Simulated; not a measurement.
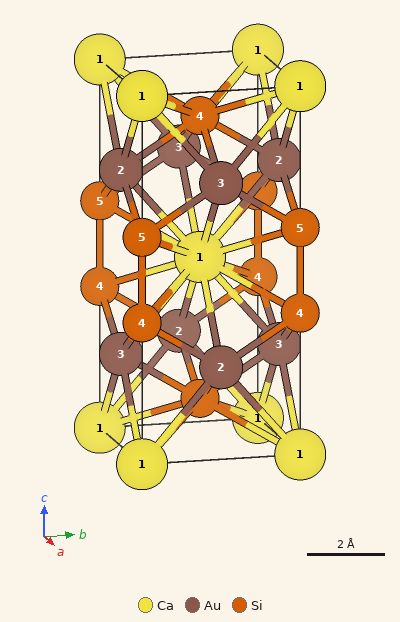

Fig. 1: The structure (ball-and-stick view of the cell 2 times as large as that of the calculation, set on its symmetry axes, seen slightly off an axis; atoms are numbered from 1 in the order of the input).

Run report: CaAu$_{2}$Si$_{2}$, single-point calculation

System: CaAu$_{2}$Si$_{2}$ (I4/mmm, 5 atoms in the cell).
Method: DFT PBEsol, spin-orbit coupling, plane waves, PAW.

The run did not end well. It belongs to a series of runs on one base structure; here: volume × 0.96, atoms carried along. Figures and captions count atoms from 1; the log counts them from 0 in places.

**What the program printed**
```
band count auto-derived: 84 (N_el = 56.0; filled up to band 56; 68 without output.topological_invariants, output.pair_interaction, output.eigenstates.de_dk, output.active_space.bands or, under a hybrid functional, output.transmission)
Engine: dft, aarch64-unknown-linux-gnu
Pseudopotentials: kind: paw_fr
Pseudopotential: Ca, paw_fr, valence charge 10, recommended cutoff 420 eV (normal), Ca.paw#standard-fr
Pseudopotential: Au, paw_fr, valence charge 19, recommended cutoff 420 eV (normal), Au.paw#standard-fr
Pseudopotential: Si, paw_fr, valence charge 4, recommended cutoff 420 eV (normal), Si.paw#standard-fr
Functional definition: PBEsol
  exchange = pbesol_x
  correlation = pbesol_c
non-collinear run that drives no moment, with spin-orbit: no starting moment large enough to seed its density (crystal.atoms[].spin), no starting occupations that ask for one, no magnetisation constraint and no magnetic field, so the semilocal B_xc is pinned to zero
Crystal: 5 atoms, lattice volume = 89.759 Å³
Basis set: ecut = 420 eV, 1753 PW (Γ), exchange–correlation on 80×80×80 points (8 copies of the dense FFT grid, shifted against one another)
Bands: 84, of which v1, the nominal top of the filled ones, is band 56 counted from 1 (55 counted from 0)
Symmetry: 16 space group operations + 16 with time reversal
Magnetic group: BNS 139.532 (UNI 1192), of the structure as read, at distance tolerance 4.5e-5 Å
k-points: 30 of 216
Projection manifold: j_resolved (fully-relativistic pseudo-atomic orbitals)
Non-local potential: Ca, projectors of the file, l = 0: 3, l = 1: 4, l = 2: 4
Non-local potential: Au, projectors of the file, l = 0: 3, l = 1: 4, l = 2: 4, l = 3: 2
Non-local potential: Si, projectors of the file, l = 0: 2, l = 1: 4, l = 2: 4
PAW form: soft (Blöchl's): semilocal exchange-correlation on the pseudo side does not see the compensation charge
PAW frozen core: Ca, regenerated for the run's functional, and the local potential with it (the file was generated under x = pbe(κ = 0.804, μ = 0.2195149727645171), c = pbe(β = 0.06672455060314922))
PAW frozen core: Au, regenerated for the run's functional, and the local potential with it (the file was generated under x = pbe(κ = 0.804, μ = 0.2195149727645171), c = pbe(β = 0.06672455060314922))
PAW frozen core: Si, regenerated for the run's functional, and the local potential with it (the file was generated under x = pbe(κ = 0.804, μ = 0.2195149727645171), c = pbe(β = 0.06672455060314922))
PAW one-centre angular grid: Ca, 110 points (default); XC on 64 Gauss nodes
PAW one-centre angular grid: Au, 590 points (default); XC on 64 Gauss nodes
PAW one-centre angular grid: Si, 110 points (default); XC on 64 Gauss nodes
Initial density: superposition of atomic densities (chi_scale 0.1, normalization cell, long waves kept (reshape's long-wave potential 0.00 eV rms))
Initial wavefunctions: pseudopotential atomic-orbital guess
Functional: x = pbesol(κ = 0.804, μ = 0.12345679012345678), c = pbesol(β = 0.046)
SCF iter   1: F=—  HF=-29146.013579 eV  |F-HF|=—  |Δ(HF+E_count)|=         —  Δρ=2.93e-1  dr2=1.90e2  dr2_m=0.00e0 (ungated)  ethr=3.10e-3  |M|=0.00e0 ∫|m|=0.00e0 μB  |m|>n=0.0e0 m-floor=0.0e0 τ_xc=0.0e0  β_m=0.30  ⟨swp⟩=8.3  Hψ=7001  notcnv=0  defer=314
preconditioner: auto → Kerker (q_TF=auto, 2.522 Å⁻¹)  [metal: Δε(μ)=0.008 eV  Ē_g=7.731 eV  σ=0.050 eV  W_gap=0.09  n_scr=30 (ndim 8)  ℏωp=22.2 eV  f_vac=0.000  D(μ)=8.18/eV (n_scr^D=102)]
spin=Noncollinear: Kerker preconditioning applied to the charge; magnetization (m_x, m_y, m_z) channels mix plain (no charge-response kernel on spin).
SCF iter   2: F=—  HF=-29129.109390 eV  |F-HF|=—  |Δ(HF+E_count)|=    1.69e1  Δρ=5.74e-2  dr2=8.44e0  dr2_m=0.00e0 (ungated)  ethr=3.10e-3  |M|=0.00e0 ∫|m|=0.00e0 μB  |m|>n=0.0e0 m-floor=0.0e0 τ_xc=0.0e0  β_m=0.32  ⟨swp⟩=3.4  Hψ=2526  notcnv=0  defer=626
SCF iter   3: F=—  HF=-29127.984837 eV  |F-HF|=—  |Δ(HF+E_count)|=    1.12e0  Δρ=3.36e-2  dr2=3.06e0  dr2_m=0.00e0 (ungated)  ethr=3.10e-3  |M|=0.00e0 ∫|m|=0.00e0 μB  |m|>n=0.0e0 m-floor=0.0e0 τ_xc=0.0e0  β_m=0.52  ⟨swp⟩=2.5  Hψ=1724  notcnv=0  defer=652
SCF iter   4: F=—  HF=-29127.322223 eV  |F-HF|=—  |Δ(HF+E_count)|=   6.63e-1  Δρ=1.06e-2  dr2=2.29e-1  dr2_m=0.00e0 (ungated)  ethr=3.10e-3  |M|=0.00e0 ∫|m|=0.00e0 μB  |m|>n=0.0e0 m-floor=0.0e0 τ_xc=0.0e0  β_m=0.66  ⟨swp⟩=3.7  Hψ=1680  notcnv=0  defer=650
SCF iter   5: F=—  HF=-29127.258784 eV  |F-HF|=—  |Δ(HF+E_count)|=   6.34e-2  Δρ=3.36e-3  dr2=1.48e-2  dr2_m=0.00e0 (ungated)  ethr=4.08e-4  |M|=0.00e0 ∫|m|=0.00e0 μB  |m|>n=0.0e0 m-floor=0.0e0 τ_xc=0.0e0  β_m=0.83  ⟨swp⟩=3.7  Hψ=2342  notcnv=0  defer=662
SCF iter   6: F=—  HF=-29127.256844 eV  |F-HF|=—  |Δ(HF+E_count)|=   1.94e-3  Δρ=1.65e-3  dr2=7.14e-3  dr2_m=0.00e0 (ungated)  ethr=2.64e-5  |M|=0.00e0 ∫|m|=0.00e0 μB  |m|>n=0.0e0 m-floor=0.0e0 τ_xc=0.0e0  β_m=0.91  ⟨swp⟩=2.1  Hψ=1419  notcnv=0  defer=662
SCF iter   7: F=—  HF=-29127.255403 eV  |F-HF|=—  |Δ(HF+E_count)|=   1.44e-3  Δρ=5.88e-4  dr2=6.97e-4  dr2_m=0.00e0 (ungated)  ethr=1.27e-5  |M|=0.00e0 ∫|m|=0.00e0 μB  |m|>n=0.0e0 m-floor=0.0e0 τ_xc=0.0e0  β_m=0.96  ⟨swp⟩=2.0  Hψ=1111  notcnv=0  defer=662
SCF iter   8: F=—  HF=-29127.255261 eV  |F-HF|=—  |Δ(HF+E_count)|=   1.42e-4  Δρ=2.85e-4  dr2=1.92e-4  dr2_m=0.00e0 (ungated)  ethr=1.25e-6  |M|=0.00e0 ∫|m|=0.00e0 μB  |m|>n=0.0e0 m-floor=0.0e0 τ_xc=0.0e0  β_m=0.98  ⟨swp⟩=2.4  Hψ=1260  notcnv=0  defer=662
SCF iter   9: F=—  HF=-29127.255212 eV  |F-HF|=—  |Δ(HF+E_count)|=   4.87e-5  Δρ=1.66e-4  dr2=6.15e-5  dr2_m=0.00e0 (ungated)  ethr=3.44e-7  |M|=0.00e0 ∫|m|=0.00e0 μB  |m|>n=0.0e0 m-floor=0.0e0 τ_xc=0.0e0  β_m=0.99  ⟨swp⟩=2.0  Hψ=1011  notcnv=0  defer=662
SCF iter  10: F=—  HF=-29127.255316 eV  |F-HF|=—  |Δ(HF+E_count)|=   1.03e-4  Δρ=2.11e-5  dr2=7.23e-7  dr2_m=0.00e0 (ungated)  ethr=1.10e-7  |M|=0.00e0 ∫|m|=0.00e0 μB  |m|>n=0.0e0 m-floor=0.0e0 τ_xc=0.0e0  β_m=0.99  ⟨swp⟩=2.1  Hψ=1738  notcnv=0  defer=662
SCF iter  11: F=-29127.255316 eV  HF=-29127.255316 eV  |F-HF|=1.58e-8  |Δ(HF+E_count)|=   1.61e-7  Δρ=6.38e-6  dr2=4.29e-8  dr2_m=0.00e0 (ungated)  ethr=1.79e-10  |M|=0.00e0 ∫|m|=0.00e0 μB  |m|>n=0.0e0 m-floor=0.0e0 τ_xc=0.0e0  ⟨swp⟩=12.4  Hψ=7379  notcnv=0
Converged-ψ floor refinement (derivative, response, wavefunction or occupation consumer): ⟨swp⟩=6.1  Hψ=9868  notcnv=0
SCF 1 converged in 11 iterations: F = -29127.255316 eV  dr2 = 4.29e-8
  greatest PAW one-centre occupation: 1.001 electrons in one spin orbital (limit 2), on the Au atom at site 2 (counted from 0), in its partial waves of l = 0
```

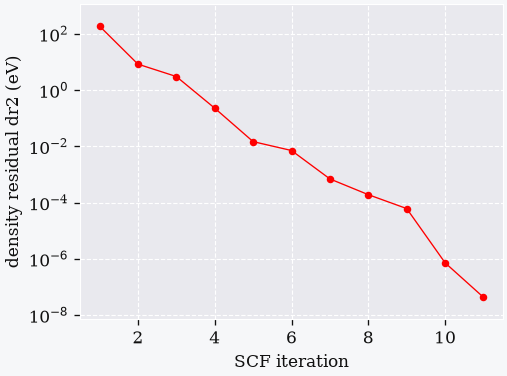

Fig. 2: Convergence of the self-consistent field: density residual dr2 against the SCF iteration. The run ended after 11 iterations.

```
NSCF: frozen V_eff on 63 k-points
```

This output came from the following input.

**The input**
```yaml
crystal:
  lattice:
    - [-2.133218895, 2.133218895, 4.9311139856]
    - [2.133218895, -2.133218895, 4.9311139856]
    - [2.133218895, 2.133218895, -4.9311139856]
  atoms:
    - { symbol: Ca, position: [0.0, 0.0, 0.0] }
    - { symbol: Au, position: [0.75, 0.25, 0.5] }
    - { symbol: Au, position: [0.25, 0.75, 0.5] }
    - { symbol: Si, position: [0.3838636535, 0.3838636535, 0.0] }
    - { symbol: Si, position: [0.6161363465, 0.6161363465, 0.0] }
basis:
  ecutwfc: 420
  ecutrho_ratio: 4
kpoints:
  mp_grid: { grid: [6, 6, 6] }
hamiltonian:
  xc: pbesol
scf:
  occupations: { method: gaussian, width: 0.05 }
output:
  forces: true
  stress: true
  eigenvalues: true
  populations: true
  topological_invariants: true
magnetization:
  noncollinear: true
  spin_orbit: true
```

Command:
```bash
dft run input.yaml --threads 8 --pin off --max-ram 15360MiB --backend cpu --events-out ev --progress --plain --runs-dir out
```

**Outcome**

| quantity | value |
| --- | --- |
| outcome | stopped at the time limit |
| space group (tolerance 0.01 Å) | I4/mmm (139) |
| hardware | 8 threads of Arm Neoverse V1, 24 GiB of memory available, shared host |
| wall time | 11 min (CPU time 74 min) |
| peak memory | 4.3 GiB |

**What went wrong**

The run was cut off by its time limit, so the output is incomplete.
